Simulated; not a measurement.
**H2···F3Si (doublet): density, localisation and related maps**

```yaml
atoms:
  - { symbol: H, position_ang: [-1.4980, -0.5375, 2.0433] }
  - { symbol: Si, position_ang: [0.1987, 0.0946, -1.0604] }
  - { symbol: F, position_ang: [0.9579, 0.6976, -2.3287] }
  - { symbol: F, position_ang: [0.5108, 1.0515, 0.1829] }
  - { symbol: F, position_ang: [0.8443, -1.3303, -0.7449] }
  - { symbol: H, position_ang: [-1.0138, 0.0240, 1.9078] }
```

Theory: UKS BHLYP-D4/def2-SVP.

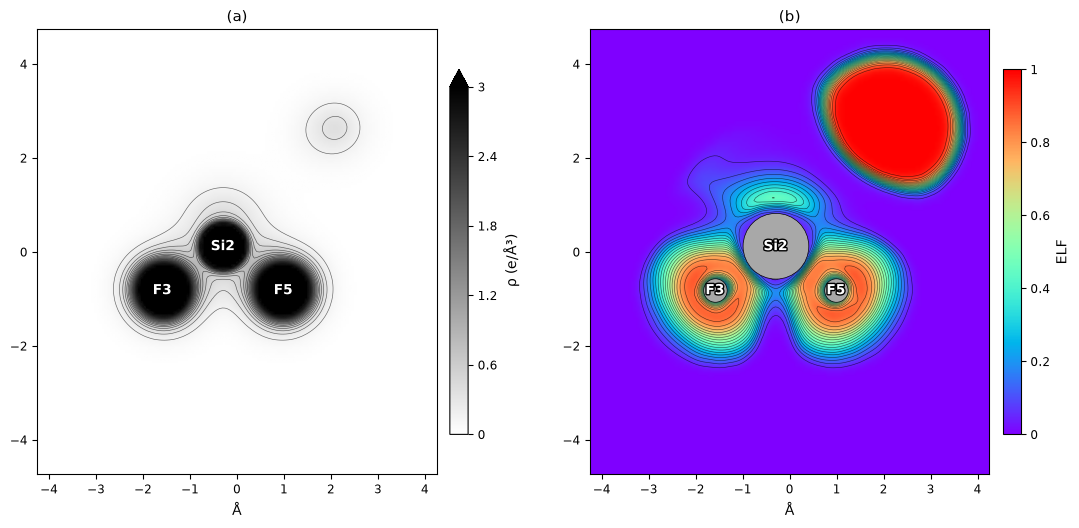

Figure 1. (a) total electron density; (b) ELF on the plane of atoms F3, Si2 and F5. Grey discs cover the atomic cores in the ELF map.

Describe what can be read from this map.

Answer. The section cuts through Si and F sites.
Si–F (1.60 Å): ρ is about 1.1 e/Å³ halfway; the ELF peaks at about 0.85 in the valence shell of F, 0.6 Å from its nucleus, and is about 0.45 at the midpoint.
The ELF also peaks beside F5 and F3, away from the bonds: non-bonding electrons, paired or unpaired.

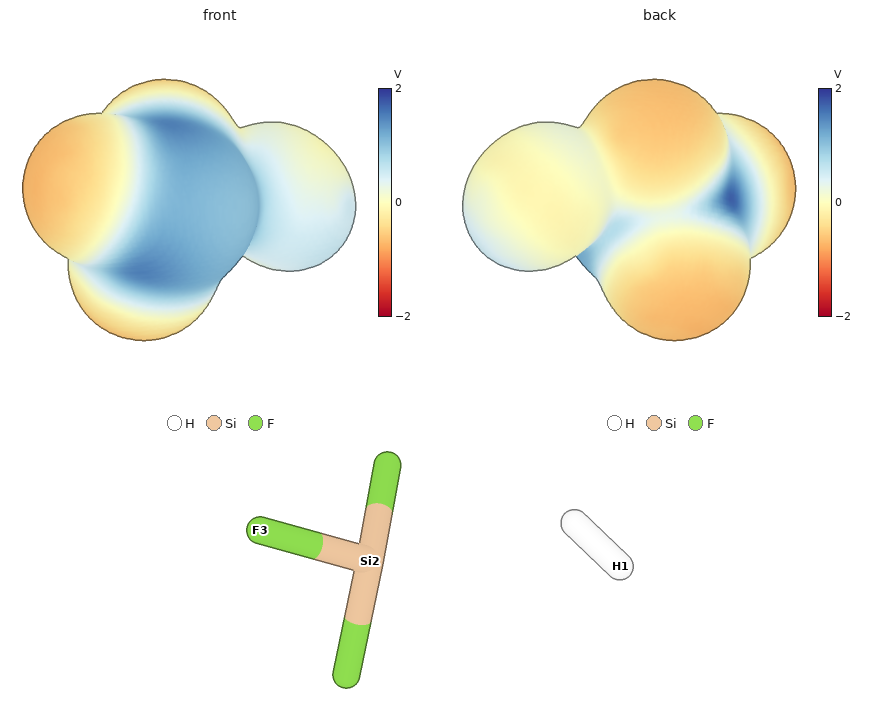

Figure 2. The molecular electrostatic potential painted on the density surface at 0.001 e/bohr³, seen from the front and from behind; the colour scale runs from red (negative) to blue (positive). The bare structure is drawn below in the same view.

Where is the surface potential most negative and most positive?

Answer. The most negative region (about −0.7 V) lies over F3 and F5, the most positive (about +1.5 V) over Si2.

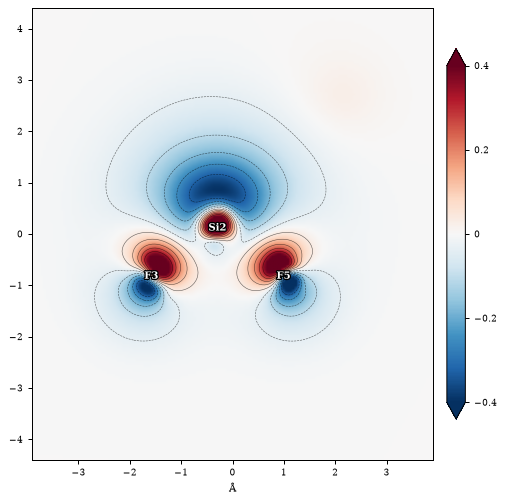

Figure 3. The HOMO (α) on the plane of atoms F3, Si2 and F5 (values in Å⁻³ᐟ²; the overall sign is arbitrary).

Describe this orbital and give its energy.

Answer. Its weight (Hirshfeld) is mainly on Si2 (about 75 %), F5 (about 10 %), F4 (about 10 %) and F3 (about 10 %). Its energy is −9.17 eV.

Timing: the BHLYP-D4/def2-SVP relaxation behind this (6 atoms in its input) took 9.7 s of wall time on 2 threads of AMD EPYC 9R45 (Zen 5), with a peak memory of 0.19 GiB. Launch command: `dft run input.yaml --threads 2 --pin off --max-ram 3072MiB --backend cpu --events-out ev --progress --plain --runs-dir out`. The host was shared, so the time is rough. The program was a development build.
